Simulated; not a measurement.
# LiF: what a guessed cell relaxes into, part 2 of 2

Aim: relax a trial structure of LiF and see where it ends, then test the end with a random kick.

DFT PBE, scalar-relativistic, plane waves, PAW.

**6. Random kick, then relaxation**

Atoms are moved at random (σ = 0.1 Å a coordinate) and the cell is strained at random (σ = 1.5 % a component).

input.yaml reads:

```yaml
crystal:
  lattice:
    - [3.0457449893, 2.9118396228, -4.0052153425]
    - [-3.1209854558, 2.9106750283, 3.9469587727]
    - [3.0828503105, -2.9870800892, 3.9761384368]
  atoms:
    - { symbol: Li, position: [0.0254921098, 0.1875161963, 0.4683104799] }
    - { symbol: Li, position: [0.7361970739, 0.56072878, 0.5497185021] }
    - { symbol: Li, position: [-0.0041149121, 0.0142440055, 0.0067674094] }
    - { symbol: Li, position: [0.2852396211, 0.8468606287, 0.830378102] }
    - { symbol: Li, position: [-0.0125156537, 0.4302398963, 0.1617490077] }
    - { symbol: F, position: [0.2848409722, 0.3244572569, 0.2933515499] }
    - { symbol: F, position: [-0.0273755353, 0.9389202285, 0.6742056773] }
    - { symbol: F, position: [1.0278624876, 0.6582783441, 0.9986732113] }
    - { symbol: F, position: [0.7004665778, 0.0347607951, 0.0241359045] }
    - { symbol: F, position: [-0.0160927413, 0.5039938684, 0.492710156] }
basis:
  ecutwfc: 420
kpoints:
  mp_grid: { grid: [4, 4, 4] }
hamiltonian:
  xc: pbe
scf:
  occupations: { method: gaussian, width: 0.1 }
  lower_state_search: "off"
output:
  forces: true
  stress: true
  eigenvalues: true
relax:
  adjacent_minimum: "off"
  f_tol: 0.025
  max_steps: 60
  cell: { stress_tol: 0.25 }
```

The run is started by

```
$ dft run input.yaml --threads 4 --pin off --max-ram 8192MiB --backend cpu --events-out ev --progress --plain --runs-dir out
```

Standard output:

```text
Warning: RAYON_NUM_THREADS=4 ignored (pool sized by the plan → 4); use --threads N
Engine: dft, x86_64-unknown-linux-gnu
Pseudopotentials: kind: paw
Pseudopotential: Li, paw, valence charge 3, recommended cutoff 420 eV (normal), Li.paw
Pseudopotential: F, paw, valence charge 7, recommended cutoff 420 eV (normal), F.paw
Functional definition: PBE
  parameter kappa = 0.804
  parameter beta = 0.06672455060314922
  exchange = pbe_x(kappa = kappa, mu = beta*pi^2/3)
  correlation = pbe_c(beta = beta)
Crystal: 10 atoms, lattice volume = 141.324 Å³
Basis set: ecut = 420 eV, 2769 PW (Γ), exchange–correlation on 80×80×80 points (8 copies of the dense FFT grid, shifted against one another)
Bands: 35, of which v1, the nominal top of the filled ones, is band 25 counted from 1 (24 counted from 0)
Symmetry: 1 space group operations
Space group: P1 (ITA 1), of the structure as read, at distance tolerance 5.2e-5 Å
k-points: 36 of 64 (time reversal used)
Non-local potential: Li, projectors of the file, l = 0: 3, l = 1: 2, l = 2: 1
Non-local potential: F, projectors of the file, l = 0: 2, l = 1: 2, l = 2: 1
PAW form: soft (Blöchl's): semilocal exchange-correlation on the pseudo side does not see the compensation charge
PAW one-centre angular grid: Li, 110 points (default); XC on 64 Gauss nodes
PAW one-centre angular grid: F, 110 points (default); XC on 64 Gauss nodes
Initial density: superposition of atomic densities (neutral atoms: chi_scale 0, normalization atom), corrected by the library's trained network
Initial wavefunctions: pseudopotential atomic-orbital guess
Functional: x = pbe(κ = 0.804, μ = 0.2195149727645171), c = pbe(β = 0.06672455060314922)
SCF iter   1: F=—  HF=-5079.477791 eV  |F-HF|=—  |Δ(HF+E_count)|=         —  Δρ=8.28e-4  dr2=6.54e-4  ethr=1.77e-3  ⟨swp⟩=6.6  Hψ=5937  notcnv=0  defer=55
preconditioner: auto → Resta (q_TF=auto, 2.294 Å⁻¹)  ε∞=2.4  [insulator: Δε(μ)=6.163 eV  Ē_g=16.985 eV  σ=0.100 eV  W_gap=1.00  n_scr=26 (ndim 8)  ℏωp=19.8 eV  f_vac=0.329  D(μ)=0.00/eV (n_scr^D=0)  ε∞_Penn≈2.4]
SCF iter   2: F=—  HF=-5079.478155 eV  |F-HF|=—  |Δ(HF+E_count)|=   3.65e-4  Δρ=4.41e-4  dr2=1.99e-4  ethr=1.31e-6  ⟨swp⟩=2.0  Hψ=1973  notcnv=0  defer=65
SCF iter   3: F=—  HF=-5079.478712 eV  |F-HF|=—  |Δ(HF+E_count)|=   5.57e-4  Δρ=2.69e-4  dr2=7.38e-5  ethr=3.99e-7  ⟨swp⟩=2.0  Hψ=1795  notcnv=0  defer=65
SCF iter   4: F=—  HF=-5079.478786 eV  |F-HF|=—  |Δ(HF+E_count)|=   7.43e-5  Δρ=4.22e-5  dr2=2.74e-6  ethr=1.48e-7  ⟨swp⟩=2.0  Hψ=1735  notcnv=0  defer=65
SCF iter   5: F=—  HF=-5079.478790 eV  |F-HF|=—  |Δ(HF+E_count)|=   4.06e-6  Δρ=2.25e-5  dr2=4.49e-7  ethr=5.47e-9  ⟨swp⟩=2.0  Hψ=1630  notcnv=0  defer=65
SCF iter   6: F=-5079.478790 eV  HF=-5079.478790 eV  |F-HF|=1.91e-8  |Δ(HF+E_count)|=   2.27e-8  Δρ=9.28e-6  dr2=6.98e-8  ethr=2.00e-10  ⟨swp⟩=10.1  Hψ=6027  notcnv=0
SCF 1 converged in 6 iterations: F = -5079.478790 eV  dr2 = 6.98e-8
relax step   1: F+E_penalty+E_count = -5079.47879024 eV  Δ(F+E_penalty+E_count) = +0.000e0 eV  max|allowed force component| = 1.059e0 eV/Å  Δτ_max = 0.0000 Å  P = +0.476 GPa  Ω = 141.324 Å³  (6 SCF iters, dr2 threshold 1.00e-7 eV, accepted)
Crystal: 10 atoms, lattice volume = 140.305 Å³
Basis set: ecut = 420 eV, 2751 PW (Γ), exchange–correlation on 80×80×80 points (8 copies of the dense FFT grid, shifted against one another)
Initial density: handed on by an earlier stage of this run
Initial wavefunctions: those handed on with the density
iter 1 solved again at ethr=3.25e-5 eV; its pass at ethr=3.10e-3 eV (dr2=1.63e-2 eV) is discarded
SCF iter   1: F=—  HF=-5079.708180 eV  |F-HF|=—  |Δ(HF+E_count)|=         —  Δρ=6.78e-3  dr2=1.62e-2  ethr=3.25e-5  ⟨swp⟩=1.8  Hψ=5895  notcnv=0
preconditioner: auto → Resta (q_TF=auto, 2.297 Å⁻¹)  ε∞=2.3  [insulator: Δε(μ)=6.343 eV  Ē_g=17.071 eV  σ=0.100 eV  W_gap=1.00  n_scr=26 (ndim 8)  ℏωp=19.8 eV  f_vac=0.322  D(μ)=0.00/eV (n_scr^D=0)  ε∞_Penn≈2.3]
SCF iter   2: F=—  HF=-5079.712203 eV  |F-HF|=—  |Δ(HF+E_count)|=   4.02e-3  Δρ=3.42e-3  dr2=4.73e-3  ethr=3.24e-5  ⟨swp⟩=1.0  Hψ=1260  notcnv=0
SCF iter   3: F=—  HF=-5079.714623 eV  |F-HF|=—  |Δ(HF+E_count)|=   2.42e-3  Δρ=1.28e-3  dr2=1.36e-3  ethr=9.46e-6  ⟨swp⟩=2.0  Hψ=1768  notcnv=0
SCF iter   4: F=—  HF=-5079.714308 eV  |F-HF|=—  |Δ(HF+E_count)|=   3.15e-4  Δρ=1.96e-4  dr2=3.52e-5  ethr=2.72e-6  ⟨swp⟩=2.0  Hψ=1804  notcnv=0
SCF iter   5: F=—  HF=-5079.714408 eV  |F-HF|=—  |Δ(HF+E_count)|=   1.00e-4  Δρ=4.06e-5  dr2=2.10e-6  ethr=7.05e-8  ⟨swp⟩=2.1  Hψ=2118  notcnv=0
SCF iter   6: F=—  HF=-5079.714410 eV  |F-HF|=—  |Δ(HF+E_count)|=   1.92e-6  Δρ=3.98e-5  dr2=1.28e-6  ethr=2.00e-9  ⟨swp⟩=7.0  Hψ=5432  notcnv=0
SCF iter   7: F=-5079.714410 eV  HF=-5079.714410 eV  |F-HF|=3.01e-8  |Δ(HF+E_count)|=   3.06e-7  Δρ=5.81e-6  dr2=3.23e-8  ethr=2.00e-9  ⟨swp⟩=5.0  Hψ=4445  notcnv=0
SCF 2 converged in 7 iterations: F = -5079.714410 eV  dr2 = 3.23e-8
relax step   2: F+E_penalty+E_count = -5079.71440979 eV  Δ(F+E_penalty+E_count) = -2.356e-1 eV  max|allowed force component| = 8.409e-1 eV/Å  Δτ_max = 0.0735 Å  P = +0.220 GPa  Ω = 140.305 Å³  energy of the carried Pulay correction = +2.701e-3 eV  (7 SCF iters, dr2 threshold 1.00e-6 eV, accepted)
Crystal: 10 atoms, lattice volume = 138.285 Å³
Basis set: ecut = 420 eV, 2677 PW (Γ), exchange–correlation on 80×80×80 points (8 copies of the dense FFT grid, shifted against one another)
iter 1 solved again at ethr=2.52e-4 eV; its pass at ethr=3.10e-3 eV (dr2=1.26e-1 eV) is discarded
SCF iter   1: F=—  HF=-5079.996278 eV  |F-HF|=—  |Δ(HF+E_count)|=         —  Δρ=1.44e-2  dr2=1.26e-1  ethr=2.52e-4  ⟨swp⟩=2.1  Hψ=6511  notcnv=0
preconditioner: auto → Resta (q_TF=auto, 2.303 Å⁻¹)  ε∞=2.3  [insulator: Δε(μ)=6.635 eV  Ē_g=17.193 eV  σ=0.100 eV  W_gap=1.00  n_scr=26 (ndim 8)  ℏωp=20.0 eV  f_vac=0.315  D(μ)=0.00/eV (n_scr^D=0)  ε∞_Penn≈2.3]
SCF iter   2: F=—  HF=-5079.997549 eV  |F-HF|=—  |Δ(HF+E_count)|=   1.27e-3  Δρ=7.36e-3  dr2=3.71e-2  ethr=2.52e-4  ⟨swp⟩=2.0  Hψ=1615  notcnv=0
SCF iter   3: F=—  HF=-5080.002480 eV  |F-HF|=—  |Δ(HF+E_count)|=   4.93e-3  Δρ=2.94e-3  dr2=7.15e-3  ethr=7.42e-5  ⟨swp⟩=2.0  Hψ=2153  notcnv=0
SCF iter   4: F=—  HF=-5080.000624 eV  |F-HF|=—  |Δ(HF+E_count)|=   1.86e-3  Δρ=4.83e-4  dr2=2.07e-4  ethr=1.43e-5  ⟨swp⟩=2.0  Hψ=1873  notcnv=0
SCF iter   5: F=—  HF=-5080.000763 eV  |F-HF|=—  |Δ(HF+E_count)|=   1.39e-4  Δρ=8.18e-5  dr2=9.35e-6  ethr=4.15e-7  ⟨swp⟩=2.5  Hψ=2066  notcnv=0
SCF iter   6: F=—  HF=-5080.000773 eV  |F-HF|=—  |Δ(HF+E_count)|=   9.68e-6  Δρ=7.16e-5  dr2=4.14e-6  ethr=2.00e-9  ⟨swp⟩=7.4  Hψ=6001  notcnv=0
SCF iter   7: F=-5080.000772 eV  HF=-5080.000772 eV  |F-HF|=3.33e-8  |Δ(HF+E_count)|=   7.63e-7  Δρ=1.53e-5  dr2=2.30e-7  ethr=2.00e-9  ⟨swp⟩=2.1  Hψ=4278  notcnv=0
SCF 3 converged in 7 iterations: F = -5080.000772 eV  dr2 = 2.30e-7
relax step   3: F+E_penalty+E_count = -5080.00077215 eV  Δ(F+E_penalty+E_count) = -2.864e-1 eV  max|allowed force component| = 1.575e-2 eV/Å  Δτ_max = 0.1533 Å  P = -0.077 GPa  Ω = 138.285 Å³  energy of the carried Pulay correction = +8.111e-3 eV  (7 SCF iters, dr2 threshold 1.00e-6 eV, accepted)
Initial wavefunctions: pseudopotential atomic-orbital guess (no wavefunctions were taken with the density)
iter 1 solved again at ethr=1.73e-8 eV; its pass at ethr=3.10e-3 eV (dr2=8.64e-6 eV) is discarded
SCF iter   1: F=—  HF=-5079.995748 eV  |F-HF|=—  |Δ(HF+E_count)|=         —  Δρ=2.25e-4  dr2=9.42e-6  ethr=1.73e-8  ⟨swp⟩=2.3  Hψ=8605  notcnv=0
preconditioner: auto → Resta (q_TF=auto, 2.303 Å⁻¹)  ε∞=2.3  [insulator: Δε(μ)=6.682 eV  Ē_g=17.207 eV  σ=0.100 eV  W_gap=1.00  n_scr=26 (ndim 8)  ℏωp=20.0 eV  f_vac=0.319  D(μ)=0.00/eV (n_scr^D=0)  ε∞_Penn≈2.3]
SCF iter   2: F=—  HF=-5079.995935 eV  |F-HF|=—  |Δ(HF+E_count)|=   1.87e-4  Δρ=1.06e-4  dr2=2.56e-6  ethr=1.73e-8  ⟨swp⟩=2.0  Hψ=2160  notcnv=0
SCF iter   3: F=—  HF=-5079.995982 eV  |F-HF|=—  |Δ(HF+E_count)|=   4.69e-5  Δρ=4.10e-5  dr2=3.36e-7  ethr=5.11e-9  ⟨swp⟩=2.0  Hψ=1789  notcnv=0
SCF iter   4: F=—  HF=-5079.995988 eV  |F-HF|=—  |Δ(HF+E_count)|=   6.18e-6  Δρ=2.33e-6  dr2=4.70e-9  ethr=6.73e-10  ⟨swp⟩=2.0  Hψ=1980  notcnv=0
SCF iter   5: F=-5079.995988 eV  HF=-5079.995988 eV  |F-HF|=2.18e-11  |Δ(HF+E_count)|=   5.73e-9  Δρ=1.20e-6  dr2=1.49e-9  ethr=5.00e-12  ⟨swp⟩=6.2  Hψ=4745  notcnv=0
SCF 4 converged in 5 iterations: F = -5079.995988 eV  dr2 = 1.49e-9
relax step   4: F+E_penalty+E_count = -5079.99598837 eV  Δ(F+E_penalty+E_count) = +4.784e-3 eV  max|allowed force component| = 1.569e-2 eV/Å  Δτ_max = 0.0000 Å  P = -0.163 GPa  Ω = 138.285 Å³  stress off target by 3.08e-1 GPa  SCF on the basis re-selected at this cell (its energy is not comparable with the rows above)  (5 SCF iters)
basis re-selected at this cell: Δ(F+E_penalty+E_count) = +4.784e-3 eV, ΔP = -0.086 GPa vs the last step (what re-selecting the basis moved, of the pressure what is left beyond the Pulay correction that the steps carried, after the strain that the cell walked since its last selection, with what the two solves' SCF thresholds leave and, on support functions, any second-order correction that the steps lacked; it is no measure of the basis error at this ecutwfc). This SCF's stress stands 3.08e-1 GPa from its target on what of the cell is left free (relax.cell.stress_tol is 2.50e-1 GPa) and its largest allowed force component is 1.57e-2 eV/Å (relax.f_tol is 2.50e-2 eV/Å): not within both, so this SCF does not close the relaxation
Crystal: 10 atoms, lattice volume = 137.726 Å³
Basis set: ecut = 420 eV, 2663 PW (Γ), exchange–correlation on 80×80×80 points (8 copies of the dense FFT grid, shifted against one another)
iter 1 solved again at ethr=8.37e-7 eV; its pass at ethr=3.10e-3 eV (dr2=4.19e-4 eV) is discarded
SCF iter   1: F=—  HF=-5079.998627 eV  |F-HF|=—  |Δ(HF+E_count)|=         —  Δρ=1.03e-3  dr2=4.44e-4  ethr=8.37e-7  ⟨swp⟩=2.2  Hψ=6265  notcnv=0
preconditioner: auto → Resta (q_TF=auto, 2.304 Å⁻¹)  ε∞=2.3  [insulator: Δε(μ)=6.708 eV  Ē_g=17.242 eV  σ=0.100 eV  W_gap=1.00  n_scr=26 (ndim 8)  ℏωp=20.0 eV  f_vac=0.316  D(μ)=0.00/eV (n_scr^D=0)  ε∞_Penn≈2.3]
SCF iter   2: F=—  HF=-5079.998776 eV  |F-HF|=—  |Δ(HF+E_count)|=   1.49e-4  Δρ=5.19e-4  dr2=1.28e-4  ethr=8.37e-7  ⟨swp⟩=2.0  Hψ=1812  notcnv=0
SCF iter   3: F=—  HF=-5079.998911 eV  |F-HF|=—  |Δ(HF+E_count)|=   1.35e-4  Δρ=2.01e-4  dr2=3.48e-5  ethr=2.55e-7  ⟨swp⟩=2.0  Hψ=1795  notcnv=0
SCF iter   4: F=—  HF=-5079.998906 eV  |F-HF|=—  |Δ(HF+E_count)|=   4.75e-6  Δρ=3.66e-5  dr2=1.04e-6  ethr=6.95e-8  ⟨swp⟩=2.0  Hψ=1908  notcnv=0
SCF iter   5: F=-5079.998907 eV  HF=-5079.998907 eV  |F-HF|=2.17e-8  |Δ(HF+E_count)|=   9.08e-7  Δρ=6.87e-6  dr2=4.88e-8  ethr=4.76e-10  ⟨swp⟩=6.3  Hψ=5226  notcnv=0
SCF 5 converged in 5 iterations: F = -5079.998907 eV  dr2 = 4.88e-8
relax step   5: F+E_penalty+E_count = -5079.99890703 eV  Δ(F+E_penalty+E_count) = -2.919e-3 eV  max|allowed force component| = 3.452e-3 eV/Å  Δτ_max = 0.0104 Å  P = -0.001 GPa  Ω = 137.726 Å³  energy of the carried Pulay correction = +1.491e-3 eV  (5 SCF iters, dr2 threshold 2.38e-7 eV, accepted)
iter 1 solved again at ethr=4.06e-9 eV; its pass at ethr=3.10e-3 eV (dr2=2.03e-6 eV) is discarded
SCF iter   1: F=—  HF=-5079.997540 eV  |F-HF|=—  |Δ(HF+E_count)|=         —  Δρ=8.04e-5  dr2=1.16e-6  ethr=4.06e-9  ⟨swp⟩=3.0  Hψ=9156  notcnv=0
preconditioner: auto → Resta (q_TF=auto, 2.304 Å⁻¹)  ε∞=2.3  [insulator: Δε(μ)=6.702 eV  Ē_g=17.239 eV  σ=0.100 eV  W_gap=1.00  n_scr=26 (ndim 8)  ℏωp=20.0 eV  f_vac=0.317  D(μ)=0.00/eV (n_scr^D=0)  ε∞_Penn≈2.3]
SCF iter   2: F=—  HF=-5079.997655 eV  |F-HF|=—  |Δ(HF+E_count)|=   1.15e-4  Δρ=3.93e-5  dr2=3.26e-7  ethr=2.31e-9  ⟨swp⟩=2.0  Hψ=2160  notcnv=0
SCF iter   3: F=—  HF=-5079.997676 eV  |F-HF|=—  |Δ(HF+E_count)|=   2.09e-5  Δρ=1.54e-5  dr2=4.97e-8  ethr=6.52e-10  ⟨swp⟩=2.0  Hψ=1792  notcnv=0
SCF iter   4: F=-5079.997679 eV  HF=-5079.997679 eV  |F-HF|=1.19e-9  |Δ(HF+E_count)|=   3.05e-6  Δρ=1.23e-6  dr2=1.37e-9  ethr=5.00e-12  ⟨swp⟩=4.3  Hψ=5305  notcnv=0
SCF 6 converged in 4 iterations: F = -5079.997679 eV  dr2 = 1.37e-9
relax step   6: F+E_penalty+E_count = -5079.99767865 eV  Δ(F+E_penalty+E_count) = +1.228e-3 eV  max|allowed force component| = 3.437e-3 eV/Å  Δτ_max = 0.0000 Å  P = -0.012 GPa  Ω = 137.726 Å³  stress off target by 5.84e-2 GPa  SCF on the basis re-selected at this cell (its energy is not comparable with the rows above)  (4 SCF iters)
basis re-selected at this cell: Δ(F+E_penalty+E_count) = +1.228e-3 eV, ΔP = -0.012 GPa vs the last step (what re-selecting the basis moved, of the pressure what is left beyond the Pulay correction that the steps carried, after the strain that the cell walked since its last selection, with what the two solves' SCF thresholds leave and, on support functions, any second-order correction that the steps lacked; it is no measure of the basis error at this ecutwfc). This SCF's stress stands 5.84e-2 GPa from its target on what of the cell is left free (relax.cell.stress_tol is 2.50e-1 GPa) and its largest allowed force component is 3.44e-3 eV/Å (relax.f_tol is 2.50e-2 eV/Å): within both
SCF converged after 4 iterations
Free energy (F): -5079.997679 eV
Harris-Foulkes:  -5079.997679 eV  (|F-HF|=1.19e-9)
Internal energy: -5079.997679 eV  (E = F + TS)
E sigma→0 (E₀):  -5079.997679 eV
Fermi energy:    0.543086 eV
--- Per-component energies (eV) ---
  E_band       = -759.396818
  E_kinetic    = 1149.821895
  E_local      = -4696.481193  (includes V_loc(G=0)·N_el)
  E_nonlocal   = 201.966443
  E_hartree    = 1783.343104
  E_xc         = -457.456067
  E_vxc        = -586.472271  (∫ρ·V_xc dr)
  E_paw        = -1108.776360  (= ΣΔE_a)
  E_vpaw       = -394.929103  (= ΣTr[D̂ρ^β])
  E_aug_tail   = 0.010393  (compensation charges beyond the density's cutoff)
  E_ewald      = -1952.425894
  E_smearing   = -0.000000  (= −TS)
  E_closure    = 0.000000  (closes the sum)
  Σ components = -5079.997679   (vs F -5079.997679, Δ=0.00e0)
--- Forces (eV/Å), atoms counted from 1 ---
  atom   1  Li     0.00202370    -0.00283245     0.00055105
  atom   2  Li    -0.00245910    -0.00343697    -0.00098511
  atom   3  Li    -0.00031829    -0.00012797     0.00009160
  atom   4  Li     0.00271562     0.00304716    -0.00084779
  atom   5  Li    -0.00223329     0.00296911     0.00113636
  atom   6  F      0.00080049    -0.00135021    -0.00030290
  atom   7  F     -0.00060098    -0.00094429    -0.00023579
  atom   8  F     -0.00022247     0.00103527    -0.00005275
  atom   9  F     -0.00039756     0.00119578     0.00076148
  atom  10  F      0.00069198     0.00044362    -0.00011604
  max |Σ_I F_I| component: 9.39e-7 eV/Å
--- Stress (GPa, compression-positive) ---
       -0.051180       0.000709       0.011472
        0.000709       0.047272       0.028667
        0.011470       0.028662      -0.033066
  P = ⅓ Tr σ = -0.0123 GPa (-0.123 kbar)
--- Band table (eV; the first three rows and the last of 36) ---
  k-point 0: bands = ["-43.5329", "-43.5127", "-43.4587", "-43.4584", "-43.4392", "-22.0234", "-21.9884", "-21.8570", "-21.7313", "-21.7299", "-4.5195", "-4.5154", "-4.2822", "-3.9699", "-3.9651", "-3.5732", "-3.5686", "-3.5366", "-3.4978", "-2.9962", "-2.9893", "-2.9883", "-2.8306", "-2.8226", "-2.8182", "3.8937", "8.1176", "8.6227", "8.6885", "8.8085", "10.1652", "10.3646", "10.4463", "10.5095", "11.4870"]
  k-point 1: bands = ["-43.5299", "-43.5155", "-43.4587", "-43.4585", "-43.4395", "-22.0345", "-21.9749", "-21.8568", "-21.7326", "-21.7317", "-4.6000", "-4.5238", "-4.2301", "-3.9313", "-3.8865", "-3.5886", "-3.5692", "-3.4181", "-3.3673", "-3.0750", "-3.0349", "-3.0072", "-2.9540", "-2.8899", "-2.8515", "4.3718", "7.0693", "8.4026", "8.7221", "9.0522", "9.5167", "10.4093", "10.5697", "11.1270", "11.8648"]
  k-point 2: bands = ["-43.5234", "-43.5217", "-43.4588", "-43.4584", "-43.4397", "-22.0421", "-21.9648", "-21.8568", "-21.7338", "-21.7336", "-4.6403", "-4.5541", "-4.2099", "-3.8395", "-3.7594", "-3.6636", "-3.5092", "-3.3199", "-3.2496", "-3.1048", "-3.1010", "-3.0739", "-3.0531", "-2.9773", "-2.9201", "5.5529", "5.5992", "8.2664", "8.4095", "9.2450", "9.6846", "10.0604", "10.7839", "11.2070", "12.1413"]
  k-point 35: bands = ["-43.5227", "-43.5209", "-43.4588", "-43.4584", "-43.4412", "-22.0539", "-21.9552", "-21.8524", "-21.7354", "-21.7345", "-4.8348", "-4.2926", "-4.0360", "-3.7415", "-3.6762", "-3.5924", "-3.5870", "-3.4926", "-3.4829", "-3.1686", "-3.1633", "-3.0251", "-3.0210", "-3.0176", "-2.8648", "5.9031", "6.5749", "6.8173", "7.4243", "7.4646", "10.6873", "11.7821", "11.7854", "11.8150", "12.6791"]
--- Relaxed structure (4 steps of the walk, 4 accepted, 2 SCFs on fresh bases) ---
  F+E_penalty+E_count = -5079.99767865 eV   max|allowed force component| = 3.437e-3 eV/Å   (the final SCF, on the basis selected at the relaxed cell)
  cell:  # Å, volume = 137.7264 Å³
    - [2.9920811807907306, 2.96359094260676, -3.9062609736982647]
    - [-2.992583157252054, 2.947464269878366, 3.8944075345252926]
    - [2.985624788932906, -2.9632495218731885, 3.901194451802296]
  atoms:
    - { symbol: Li, position: [0.00013304587633042667, 0.17385855283600374, 0.4463679056053695] }
    - { symbol: Li, position: [0.7275319254280461, 0.55374782496557, 0.5534959501439903] }
    - { symbol: Li, position: [0.000189620203461484, 5.818140112808778e-5, 0.00013083965404500443] }
    - { symbol: Li, position: [0.27248639299411265, 0.8261660054150717, 0.8263477988869101] }
    - { symbol: Li, position: [-0.00026156399165857473, 0.446192833257086, 0.1737218114023465] }
    - { symbol: F, position: [0.3018758238543339, 0.3328701672012677, 0.33079031162359496] }
    - { symbol: F, position: [0.002953322730592357, 0.9725990710342188, 0.6706211263360844] }
    - { symbol: F, position: [0.9984500958518333, 0.6678254515525041, 0.9697588166902595] }
    - { symbol: F, position: [0.6979517631616993, 0.027101902760772956, 0.02965938643177557] }
    - { symbol: F, position: [-0.0013104261087509325, 0.4995800093763765, 0.4991060533256234] }
```

It took 30 s on 4 threads of Intel Xeon Platinum 8259CL at 2.50GHz (Skylake/Cascade Lake), shared host; peak memory 0.55 GiB.

Step by step:

```
step  E - E(step 1) (eV/cell)  largest force component (eV/Å)  pressure (GPa)  volume (Å³)
   1                   0.0000                          1.0586            0.48       141.32
   2                  -0.2356                          0.8408            0.22       140.30
   3                  -0.5220                          0.0157           -0.08       138.28
   4                  -0.5172                          0.0157           -0.16       138.28
   5                  -0.5201                          0.0035            0.00       137.73
   6                  -0.5189                          0.0034           -0.01       137.73
```

Step 1 is the start. Steps 4, 6 each repeat the geometry before them on a plane-wave basis chosen anew, so the energy can jump there without any move.

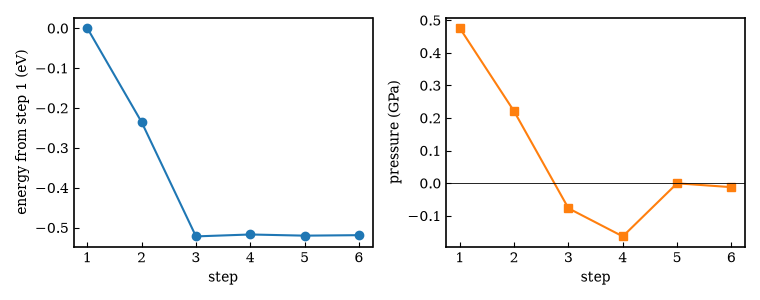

Energy and pressure along the relaxation.

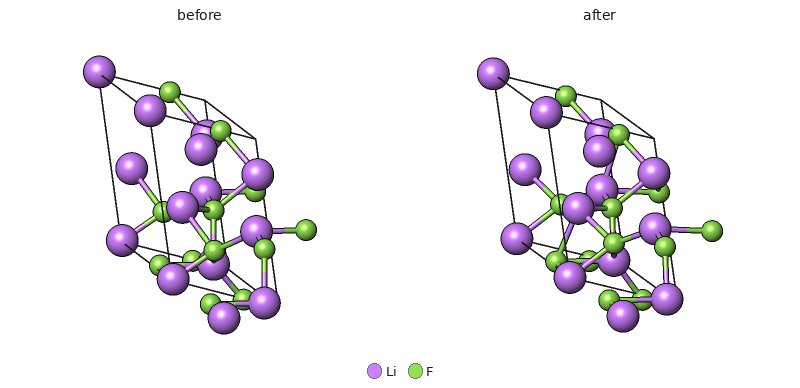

Before and after, at one scale.

|  | before | after | change |
| --- | --- | --- | --- |
| a (Å) | 5.814 | 5.744 | -1.2 % |
| b (Å) | 5.813 | 5.728 | -1.5 % |
| c (Å) | 5.851 | 5.737 | -1.9 % |
| α (°) | 94.42 | 94.32 | -0.1 % |
| β (°) | 116.60 | 117.25 | +0.6 % |
| γ (°) | 119.89 | 117.97 | -1.6 % |
| volume (Å³/atom) | 14.13 | 13.77 | -2.5 % |
| shortest distance (Å) | 1.676 | 1.790 | +6.8 % |
| space group (0.01 Å) | P1 | C2 | changed |

Change from the reference: 0.0 meV/atom, +0.1 % in volume. At a tolerance of 0.1 Å, which suits this loose relaxation, its space group is I-42m.

**7. Outcome**

This closing draws on all 2 parts.

| quantity | value |
| --- | --- |
| symmetry at the end (tolerance 0.02 Å) | space group I-42m (No. 121) |
| conventional cell | a = 5.942 Å, b = 5.942 Å, c = 7.794 Å, α = 90.00°, β = 90.00°, γ = 90.00° |
| volume | 13.76 Å³/atom |
| energy over the elements (uncorrected; H, N, O, F and Cl as molecules) | -2.86 eV/atom |
| gap on the mesh | 6.71 eV |

**Reading.** The space group I-42m (No. 121) is kept, at nearly the size of the first guess. It lies below the elements, which doesn't yet make it stable: competing phases were not computed in this session. The kicked cell came back to the same energy, so the end is stable against the distortions that fit this cell and this draw; modes that don't fit the cell aren't tested.
